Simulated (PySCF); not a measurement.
# C₇H₁₃P: what the fields show

```xyz
21

C     3.1401    1.4482    0.5301
C     2.5891    0.3495    1.0230
C     1.3911   -0.3055    0.4791
C     1.1790   -0.3739   -1.0174
P     0.0011    0.7573   -0.1812
C    -1.4423   -0.4331    0.0701
C    -2.0893   -0.1694    1.4260
C    -2.4459   -0.2398   -1.0629
H     2.7132    1.9611   -0.3172
H     4.0259    1.8835    0.9580
H     3.0225   -0.1288    1.8925
H     1.0739   -1.1811    1.0380
H     0.8039   -1.3045   -1.4248
H     1.9421    0.0876   -1.6305
H    -1.0643   -1.4622    0.0430
H    -2.9333   -0.8397    1.5829
H    -2.4501    0.8563    1.4787
H    -1.3735   -0.3211    2.2324
H    -3.2837   -0.9273   -0.9541
H    -2.8332    0.7775   -1.0546
H    -1.9753   -0.4177   -2.0287
```

Geometry: GFN2-xTB.

Theory: PySCF, PBE0/pcSseg-1, SCF density, gas phase, non-relativistic.

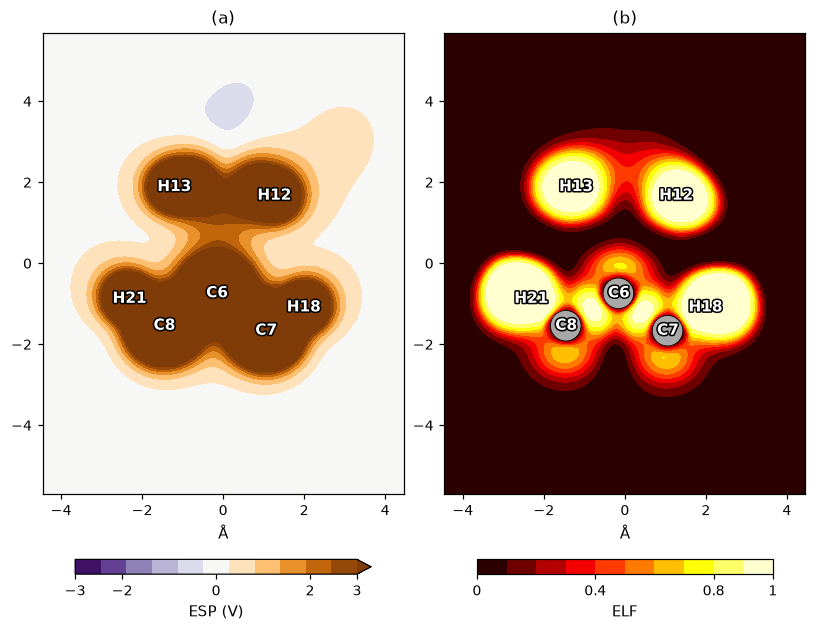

Figure 1. (a) molecular electrostatic potential; (b) electron localisation function on the plane of atoms C6, C8 and H21. Grey discs cover the atomic cores in the ELF map.

Q: Read the bonding off the picture.

A:
- The section cuts through C and H sites.
- C–H (1.09 Å): the ELF climbs to about 1 towards the hydrogen, as it does in any bond to H; an ordinary covalent bond to hydrogen.
- C–C (1.53 Å): the ELF peaks at about 0.95 between the atoms; localised, covalent bonding.
- In this plane, outside the dense part of the molecule, the potential is most negative (−0.3 V) near C3, which lies off the plane.

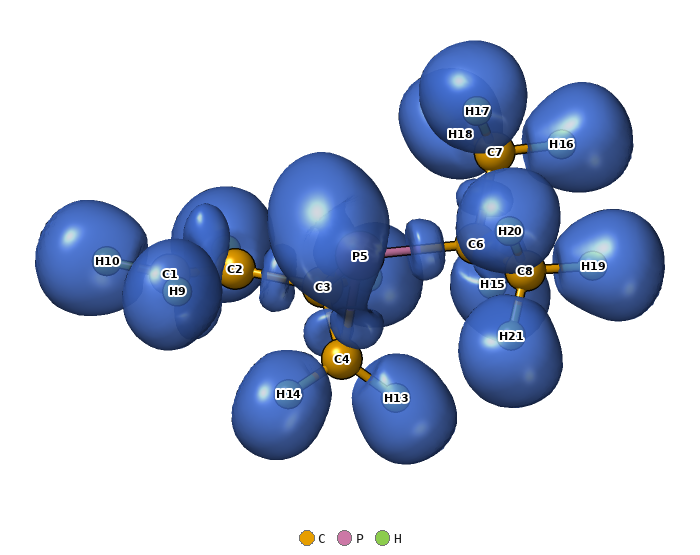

Figure 2. Isosurface of the electron localisation function at 0.8 (blue), seen at a tilt. Core shells and regions of very low density are left out.

Q: Where are the electrons localised?

A: At this value the surface marks out five regions between bonded C–C atoms (shared pairs), one region between bonded C–P atoms (shared pairs), 13 regions around hydrogen nuclei and one region on P in which the atom's valence shell and bonds are merged.


C–C (1.32 Å): the ELF peaks at about 0.90 between the atoms: a multiple bond. C–P (1.83 Å): the ELF peaks at about 0.85 between the atoms (localised, covalent bonding).

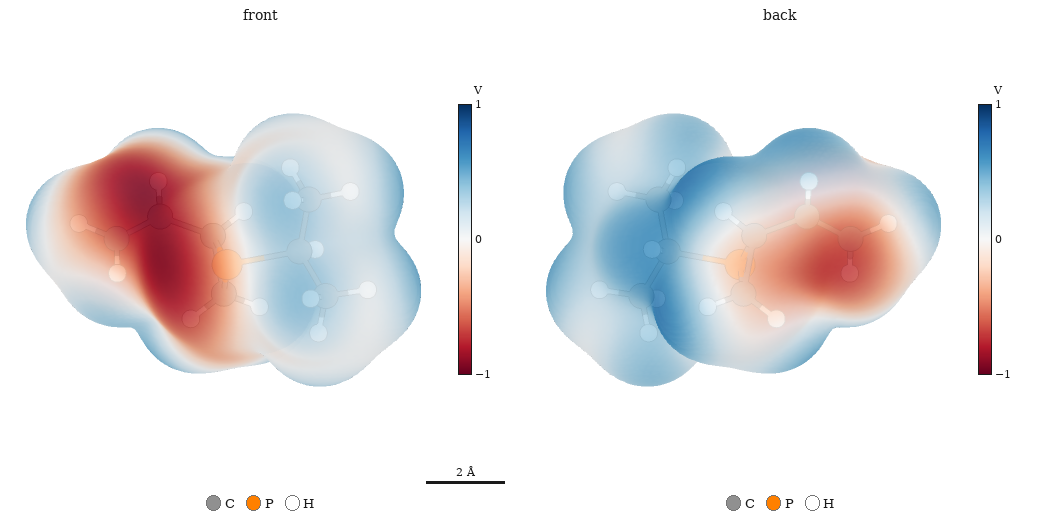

Figure 3. The electrostatic potential painted on the density surface at 0.001 e/bohr³, seen from the front and from behind; the colour scale runs from red (negative) to blue (positive).

Q: Where is the surface potential most negative and most positive?

A: The most negative region (about −0.9 V, or −21 kcal/mol for a unit charge) lies over C1, C2 and P5, the most positive (about +0.7 V, or +16 kcal/mol for a unit charge) over H12 and H13.

Q: What dipole moment does the calculation give?

A: Its dipole moment is 1.58 D.

Run time: the PBE0/pcSseg-1 NMR shielding run behind this (21 atoms in its input) took 2.1 min of wall time on one thread (processor not recorded).
